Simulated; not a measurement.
# Counting the atoms in a cell of InGa₃As₄

InGa₃As₄, cubic, space group P4̄3m (No. 215); a = 5.711 Å. Cell and atoms were relaxed with LDA.

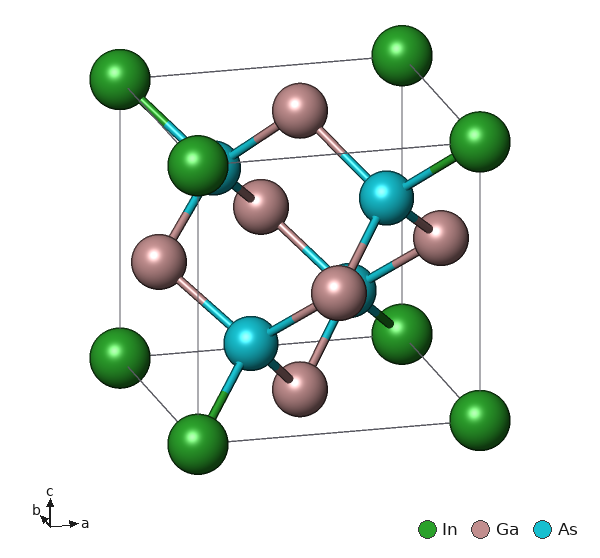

An atom on a face belongs half to this cell, one on an edge a quarter and one at a corner an eighth, since the neighbouring cells share it. That gives:

| element | place | drawn | share of each | atoms |
| --- | --- | --- | --- | --- |
| In | at a corner | 8 | 1/8 | 1 |
| Ga | on a face | 6 | 1/2 | 3 |
| As | inside | 4 | 1 | 4 |

So the cell holds 1 In, 3 Ga and 4 As, which is one formula unit of InGa₃As₄.

Its volume is 186.24 Å³ and the atoms in it weigh 623.67 u, so the density is 623.67 × 1.6605 / 186.24 = 5.56 g/cm³.

The structure was constructed for the calculation and doesn't come from an experiment.

Run time: 5.3 s on 8 threads of Arm Neoverse V2, shared host (cell relaxation, LDA, InGa3As4, 8 atoms, k-mesh 6×6×6, cutoff 420 eV).
